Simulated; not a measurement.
# Ag(100) / 2 layers LiF / Ag(100) under bias, part 2 of 2

How much leaks through the barrier in Ag(100) / 2 layers LiF / Ag(100)?

unnamed code; plane-wave DFT, PBE+D3(BJ), PAW files; relaxation of a short slab with its lowest layers held; PAW set soft_1 (the session's first sound run).

So far. Step 2 (Relaxation of a short slab): The largest force component on a free atom ends at 0.017 eV/Å, under the tolerance of 0.03, after 5 steps.

### 3. Current against voltage

This step: plane-wave DFT, PBE, PAW files; density and current solved under bias between two reservoirs (Landauer), middle relaxed in a short slab, bulk layers laid on; PAW set soft_1.

System of this step: Ag(100) / 2 layers LiF / Ag(100). The cell holds 29 atoms: 25 Ag, 2 F and 2 Li. Its edges and angles: a = 2.889 Å, b = 2.889 Å, c = 68.371 Å, α = 90.0°, β = 90.0°, γ = 90.0°. It derives from LiF and Ag. Regions: left lead, 13 atoms (13 Ag); barrier, 4 atoms (2 F and 2 Li); right lead, 12 atoms (12 Ag). Vacuum lies along c.

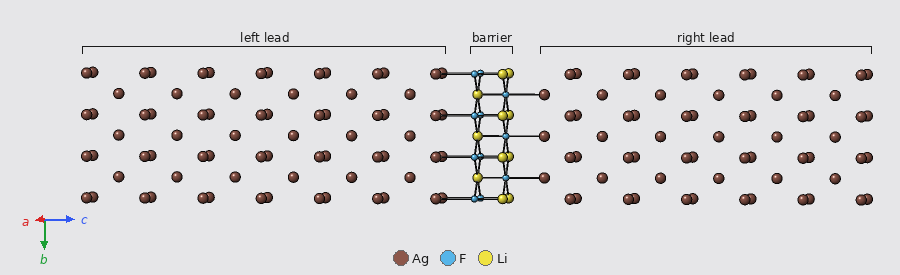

The cell of this step (silver brown, fluorine blue, lithium yellow). 1×3×1 cells are drawn. Some periodic images of atoms are drawn too.

The input, input.yaml:

```yaml
crystal:
  lattice:
    - [2.8893797293, 0.0, 0.0]
    - [0.0, 2.8893797293, 0.0]
    - [0.0, 0.0, 68.3712930735]
  atoms:
    - { symbol: Ag, position: [0.0, 0.0, 0.1023821502] }
    - { symbol: Ag, position: [0.5, 0.5, 0.1322645747] }
    - { symbol: Ag, position: [0.0, 0.0, 0.1621469992] }
    - { symbol: Ag, position: [0.5, 0.5, 0.1920294236] }
    - { symbol: Ag, position: [0.0, 0.0, 0.2219118481] }
    - { symbol: Ag, position: [0.5, 0.5, 0.2517942725] }
    - { symbol: Ag, position: [0.0, 0.0, 0.281676697] }
    - { symbol: Ag, position: [0.5, 0.5, 0.3115591214] }
    - { symbol: Ag, position: [0.0, 0.0, 0.3414415459] }
    - { symbol: Ag, position: [0.5, 0.5, 0.3713239703] }
    - { symbol: Ag, position: [0.0, 0.0, 0.4012063948] }
    - { symbol: Ag, position: [0.5, 0.5, 0.4312585948] }
    - { symbol: Ag, position: [0.0, 0.0, 0.4608574723] }
    - { symbol: F, position: [0.0, 0.0, 0.5005243958] }
    - { symbol: Li, position: [0.5, 0.5, 0.5006406523] }
    - { symbol: F, position: [0.5, 0.5, 0.5295787926] }
    - { symbol: Li, position: [0.0, 0.0, 0.5294275021] }
    - { symbol: Ag, position: [0.5, 0.5, 0.5692123752] }
    - { symbol: Ag, position: [0.0, 0.0, 0.5987936052] }
    - { symbol: Ag, position: [0.5, 0.5, 0.6286760297] }
    - { symbol: Ag, position: [0.0, 0.0, 0.6585584541] }
    - { symbol: Ag, position: [0.5, 0.5, 0.6884408786] }
    - { symbol: Ag, position: [0.0, 0.0, 0.718323303] }
    - { symbol: Ag, position: [0.5, 0.5, 0.7482057275] }
    - { symbol: Ag, position: [0.0, 0.0, 0.7780881519] }
    - { symbol: Ag, position: [0.5, 0.5, 0.8079705764] }
    - { symbol: Ag, position: [0.0, 0.0, 0.8378530008] }
    - { symbol: Ag, position: [0.5, 0.5, 0.8677354253] }
    - { symbol: Ag, position: [0.0, 0.0, 0.8976178498] }
kpoints:
  mp_grid: { grid: [7, 7, 1] }
hamiltonian:
  xc: pbe
  pseudopotentials: { kind: paw, paw: { folder: soft_1 } }
scf:
  occupations: { method: fermi_dirac, width: 0.1 }
  max_iter: 80
output:
  current_voltage:
    leads: [[4, 6], [23, 25]]
    bias: [0.25, 0.5, 1.0]
    kmesh: [18, 18]
    de: 0.036
    electrode_ends: [12, 17]
  write_potential: true
  write_density: true
  volumetric_format: npy
  elf: true
```

The run is started by

```bash
dft run input.yaml --threads 4 --pin off --max-ram 15360MiB --backend cpu --events-out ev --progress --plain --runs-dir out
```

Numbers of over 12 decimals in the logs are rounded to 6 here.

What it wrote:

```text
[...]
Crystal: 29 atoms, lattice volume = 570.799 Å³
Basis set: ecut = 420 eV, 11089 PW (Γ)
Bands: 297, of which v1, the nominal top of the filled ones, is band 248 counted from 1 (247 counted from 0)
Symmetry: 8 space group operations
[...]
k-points: 10 of 49
[...]
SCF iter   1: F=—  HF=-191804.472766 eV  |F-HF|=—  |Δ(HF+E_count)|=         —  Δρ=6.78e-2  dr2=5.84e1  ethr=3.10e-3  ⟨swp⟩=5.3  Hψ=9601  notcnv=0  defer=175
[...]
SCF iter  11: F=-191795.924283 eV  HF=-191795.924283 eV  |F-HF|=9.02e-10  |Δ(HF+E_count)|=   1.95e-8  Δρ=1.53e-6  dr2=1.81e-8  ethr=2.02e-11  ⟨swp⟩=13.8  Hψ=13916  notcnv=0
SCF 1 converged in 11 iterations: F = -191795.924283 eV  dr2 = 1.81e-8
[...]
bias +0 V, iteration  1: dr2 6.14e-2 eV, mean Fermi level 12.4151 eV
bias +0 V, iteration  2: dr2 6.42e-3 eV, mean Fermi level 12.4106 eV
bias +0 V, iteration  3: dr2 1.93e-4 eV, mean Fermi level 12.4128 eV
bias +0 V, iteration  4: dr2 2.76e-5 eV, mean Fermi level 12.4132 eV
bias +0 V, iteration  5: dr2 4.21e-6 eV, mean Fermi level 12.4135 eV
bias +0 V, iteration  6: dr2 5.20e-7 eV, mean Fermi level 12.4137 eV
bias +0 V, iteration  7: dr2 2.51e-8 eV, mean Fermi level 12.4138 eV
bias +0.25 V, iteration  1: dr2 9.68e0 eV, mean Fermi level 12.4128 eV
bias +0.25 V, iteration  2: dr2 1.38e0 eV, mean Fermi level 12.4111 eV
bias +0.25 V, iteration  3: dr2 2.75e-2 eV, mean Fermi level 12.4101 eV
bias +0.25 V, iteration  4: dr2 3.64e-4 eV, mean Fermi level 12.4100 eV
bias +0.25 V, iteration  5: dr2 6.22e-5 eV, mean Fermi level 12.4099 eV
bias +0.25 V, iteration  6: dr2 8.91e-6 eV, mean Fermi level 12.4100 eV
bias +0.25 V, iteration  7: dr2 6.90e-7 eV, mean Fermi level 12.4100 eV
bias +0.25 V, iteration  8: dr2 4.28e-8 eV, mean Fermi level 12.4100 eV
bias +0.5 V, iteration  1: dr2 1.84e-6 eV, mean Fermi level 12.4062 eV
bias +0.5 V, iteration  2: dr2 1.57e-7 eV, mean Fermi level 12.4061 eV
bias +0.5 V, iteration  3: dr2 4.15e-8 eV, mean Fermi level 12.4060 eV
bias +1 V, iteration  1: dr2 1.61e-5 eV, mean Fermi level 12.3983 eV
bias +1 V, iteration  2: dr2 1.24e-6 eV, mean Fermi level 12.3984 eV
bias +1 V, iteration  3: dr2 3.68e-7 eV, mean Fermi level 12.3985 eV
bias +1 V, iteration  4: dr2 4.55e-8 eV, mean Fermi level 12.3986 eV
transmission: 220 of 2200 steps passed
transmission: 440 of 2200 steps passed
[...]
transmission: 2200 of 2200 steps passed
[...]
SCF converged after 11 iterations
Free energy (F): -191795.924283 eV
[...]
Internal energy: -191795.750153 eV  (E = F + TS)
E sigma→0 (E₀):  -191795.837218 eV
Entropy (-TS):   -0.174130 eV (-6.004 meV/atom)
Fermi energy:    12.409561 eV
[...]
--- Band table (eV; the first three rows and the last of 10) ---
  k-point 0: bands = [... 244 lower, 9.5461, 9.5461, 9.5862, 9.5862, 9.6080, 9.6080, 9.7990, 10.0779, ... 45 higher]
  k-point 1: bands = [... 244 lower, 9.5274, 9.5492, 9.5537, 9.5766, 9.8453, 10.1174, 10.6054, 10.8869, ... 45 higher]
  k-point 2: bands = [... 244 lower, 9.5015, 9.6893, 10.0352, 10.4122, 10.8757, 11.2471, 11.8292, 12.1674, ... 45 higher]
  k-point 9: bands = [... 244 lower, 14.6484, 14.9654, 14.9678, 15.0564, 15.2438, 15.4902, 15.6435, 15.6482, ... 45 higher]
--- Current–voltage curve ---
  leads      : [4, 6] from 7.00 to 27.43 and [23, 25] from 40.94 to 61.37 Å, reservoirs outside 20.00 and 48.37
  electrodes : end at 31.51 and 38.92 Å
  density    : 326 bands, filled at a thermal energy of 1.000e-1 eV; current at 300 K
  bias (V)   current (A)   every other point   every other energy   edges, levels   drop (V)   electrons moved   misfit (meV)   iterations
        +0      0.0000e0            0.0000e0             0.0000e0        0.0000e0     +0.000            0.00e0           68.4   7
     +0.25     2.5894e-8           2.7441e-8            2.5907e-8      3.4545e-14     +0.248           2.30e-3           68.0   8
      +0.5     5.1853e-8           5.5187e-8            5.1852e-8      1.7989e-12     +0.497           4.61e-3           67.4   3
        +1     1.0095e-7           1.0304e-7            1.0095e-7      8.6696e-12     +0.993           9.22e-3           66.5   4
  At 0 V the conductance is 1.0267e-7 S, 1.2297e12 S/m².
```

Elapsed: 11 min, on 4 threads of Arm Neoverse V2, shared host; peak memory 4.6 GiB.

Reading the cycles: dr2 is the Hartree energy of the density residual (eV), the measure of convergence; HF is the Harris–Foulkes estimate of the energy, which meets the free energy F at convergence.

This run has no spin polarisation although its electron count is odd.

Numbers from this step:

| Property | Result |
| --- | --- |
| free energy | -191795.9243 eV |
| energy at zero smearing | -191795.8372 eV |
| Fermi energy | 12.41 eV |
| conductance at 0 V | 1.23e12 S/m² |
| conductance at 0 V per cell | 0.001325 G₀ |
| current at 0.25 V | 2.59e-8 A |
| voltage drop at 0.25 V | 0.2483 V |
| current at 0.5 V | 5.19e-8 A |
| voltage drop at 0.5 V | 0.4966 V |
| current at 1 V | 1.01e-7 A |
| voltage drop at 1 V | 0.9933 V |
| cell area | 8.349 Å² |
| I/V at the lowest positive bias, per cell | 0.001337 G₀ |

Cell area 8.349 Å². Current through one cell, I against bias:

| bias (V) | current through one cell, I (nA) |
| --- | --- |
| 0.000 | 0 |
| 0.250 | 25.9 |
| 0.500 | 51.9 |
| 1.000 | 101 |

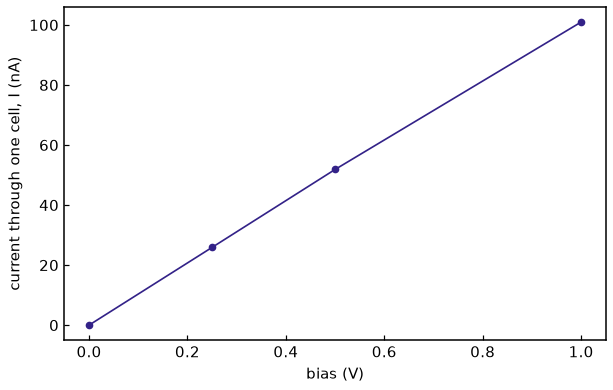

Current through one cell, I against bias.

Curves for up to five of the biases; the window between the two Fermi levels is ±V/2. Table of transmission per spin, zone mean by energy, zero at the mean Fermi level; read off at these points:

| energy (eV) | 0 V | 0.25 V | 0.5 V | 1 V |
| --- | --- | --- | --- | --- |
| -0.60 | - | - | - | 0.00116 |
| -0.40 | - | - | 0.00120 | 0.00119 |
| -0.32 | - | 0.00121 | 0.00125 | 0.00122 |
| -0.20 | 0.00126 | 0.00125 | 0.00124 | 0.00124 |
| -0.04 | 0.00136 | 0.00132 | 0.00132 | 0.00133 |
| 0.00 | 0.00129 | 0.00134 | 0.00133 | 0.00130 |
| 0.20 | 0.00144 | 0.00144 | 0.00146 | 0.00132 |
| 0.36 | - | 0.00155 | 0.00151 | 0.00141 |
| 0.40 | - | - | 0.00142 | 0.00144 |
| 0.60 | - | - | - | 0.00155 |

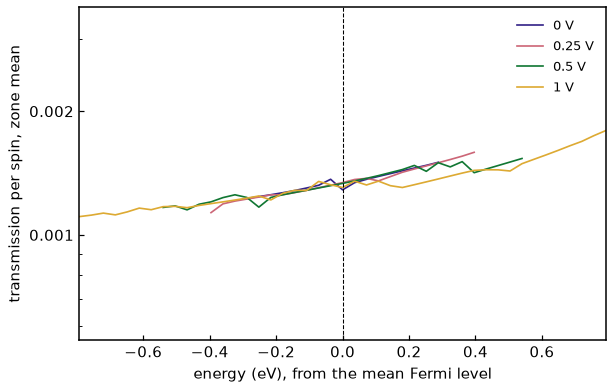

Transmission per spin, zone mean, plotted against energy.

Open channels of the leads at 0 V, zone mean against energy, zero at the Fermi level:

| energy (eV) | channels left | channels right |
| --- | --- | --- |
| -0.288 | 0.892 | 0.892 |
| -0.252 | 0.904 | 0.904 |
| -0.216 | 0.904 | 0.904 |
| -0.180 | 0.904 | 0.904 |
| -0.144 | 0.904 | 0.904 |
| -0.108 | 0.904 | 0.904 |
| -0.072 | 0.892 | 0.904 |
| -0.036 | 0.904 | 0.904 |
| 0.000 | 0.904 | 0.929 |
| 0.036 | 0.929 | 0.929 |
| 0.072 | 0.929 | 0.929 |
| 0.108 | 0.954 | 0.954 |
| 0.144 | 0.954 | 0.954 |
| 0.180 | 0.954 | 0.954 |
| 0.216 | 0.954 | 0.954 |
| 0.252 | 0.941 | 0.929 |
| 0.288 | 0.929 | 0.929 |

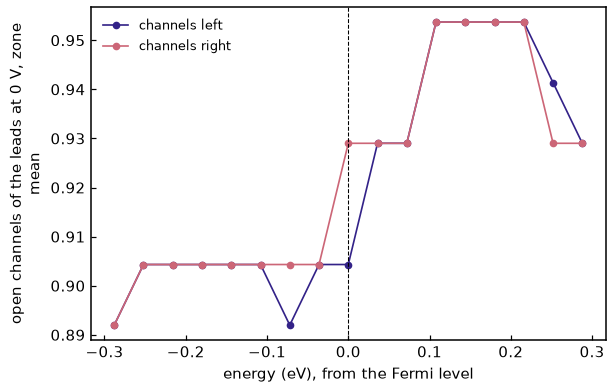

Open channels of the leads at 0 V, zone mean, plotted against energy.

The Hartree potential energy less that at 0 V, planar mean by z:

| z (Å) | 0.25 V (eV) | 0.5 V (eV) | 1 V (eV) |
| --- | --- | --- | --- |
| 5 | 0.108 | 0.217 | 0.434 |
| 10 | 0.121 | 0.241 | 0.483 |
| 15 | 0.121 | 0.242 | 0.484 |
| 20 | 0.120 | 0.241 | 0.482 |
| 25 | 0.121 | 0.241 | 0.483 |
| 30 | 0.119 | 0.237 | 0.475 |
| 35 | 0.00812 | 0.0160 | 0.0325 |
| 40 | -0.125 | -0.251 | -0.502 |
| 45 | -0.128 | -0.256 | -0.512 |
| 50 | -0.126 | -0.253 | -0.506 |
| 55 | -0.130 | -0.259 | -0.518 |
| 60 | -0.129 | -0.258 | -0.514 |
| 65 | -0.0807 | -0.161 | -0.326 |

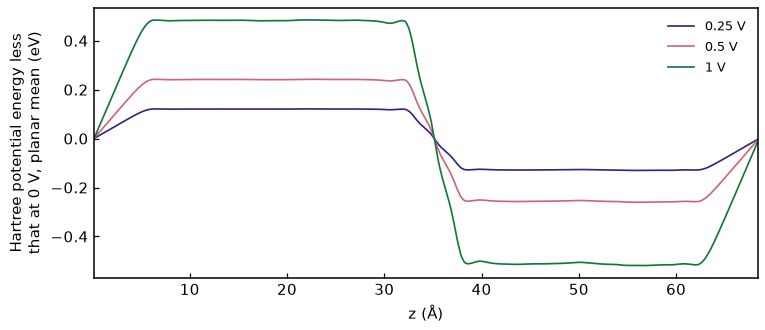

Hartree potential energy less that at 0 V, planar mean against z.

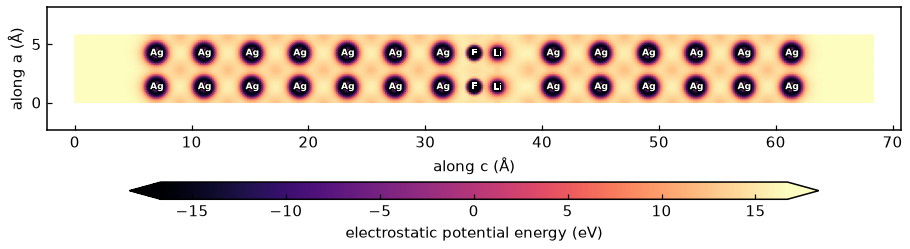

Electrostatic potential energy in the ca plane at fractional y = 0.000, with atoms of Ag and F and Li within 0.2 Å of it. With pseudopotentials it is smooth inside the atoms' cores, unlike the true potential. The map starts off the cell's origin, so that atoms lie inside it.

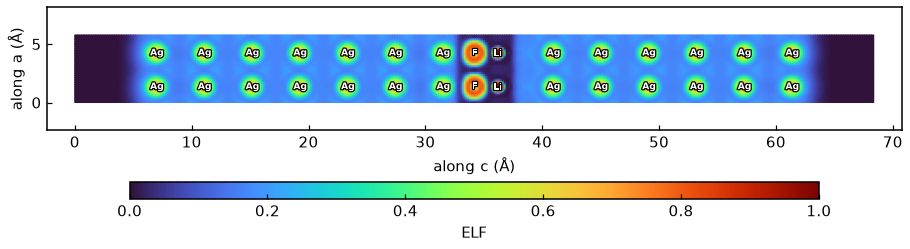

ELF in the ca plane at fractional y = 0.000, with atoms of Ag and F and Li within 0.2 Å of it. It is the smooth field of the valence electrons, not physical close to the nuclei. The map starts off the cell's origin, so that atoms lie inside it.

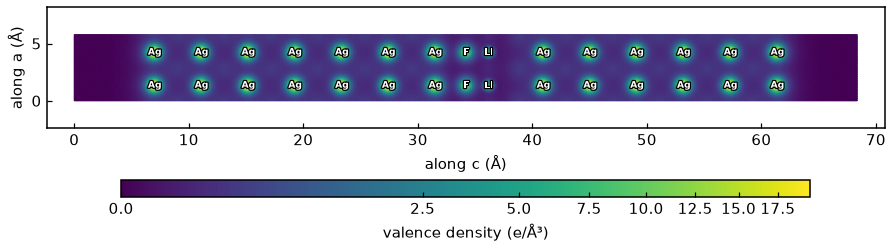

Valence density in the ca plane at fractional y = 0.000, with atoms of Ag and F and Li within 0.2 Å of it. It is the smooth field of the valence electrons, not physical close to the nuclei. The map starts off the cell's origin, so that atoms lie inside it. The colour scale is stretched toward low values.

The biased cycles converged, and the potential of a lead differs from one period to the next by at most 68 meV, more than the few hundredths of an eV wanted.

By hand: at 1 V the transmission averages 0.00131 per spin between −V/2 and V/2, so I ≈ G0 T V = 7.748×10⁻⁵ S × 0.00131 × 1 V = 1.0e-7 A, against 1.0e-7 A from the program's sum.

### 4. Slope of the curve

This step: plane-wave DFT, PBE, PAW files; density and current solved under bias between two reservoirs (Landauer), differences of the sweep; PAW set soft_1.

Table of dI/dV by differences by bias:

| bias (V) | dI/dV by differences (G0 a cell) |
| --- | --- |
| 0.125 | 0.00134 |
| 0.375 | 0.00134 |
| 0.750 | 0.00127 |

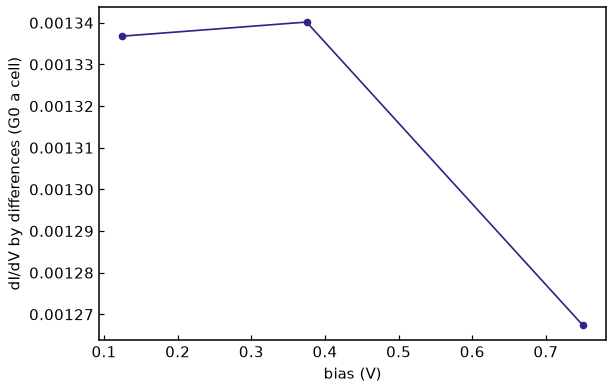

dI/dV by differences, plotted against bias.

### 5. Results

```yaml
conductance_at_0_v: 1.2e12 S/m²
current_density_at_0p25_v: 3.10e11 A/m²
current_density_at_0p5_v: 6.21e11 A/m²
current_density_at_1_v: 1.21e12 A/m²
voltage_drop_at_1_v: 0.993 V
```

The junction passes 1.2e12 A/m² at 1 V and has a conductance of 1.2e12 S/m² at 0 V. With 0.0013 G0 per surface cell the junction is in the tunnelling regime. 99.3 % of the bias falls between the cuts in the two leads at 1 V, the rest at the reservoirs. I/V changes by a factor of 0.97 from 0.25 to 1 V: the curve is close to ohmic. The leads' potential fails to repeat by up to 68 meV, more than the few hundredths of an eV wanted. On every other k-point the current differs by up to 6.4 % (at 0.5 V), a sign, though no proof, that the mesh serves. A semilocal functional makes the barrier's gap too small, which is expected to leave the current too high. The LiF is strained by 1.5 % in plane.

[Logs are printed without paths, hosts, clocks, repeated set-up lines and the standing remarks that a program may print on its own settings, such as how far it seeks lower states.]

[Hosts, paths, dates, database ids (printed as entryN), source tags and the programs' standing remarks are cut or masked in the printed files.]
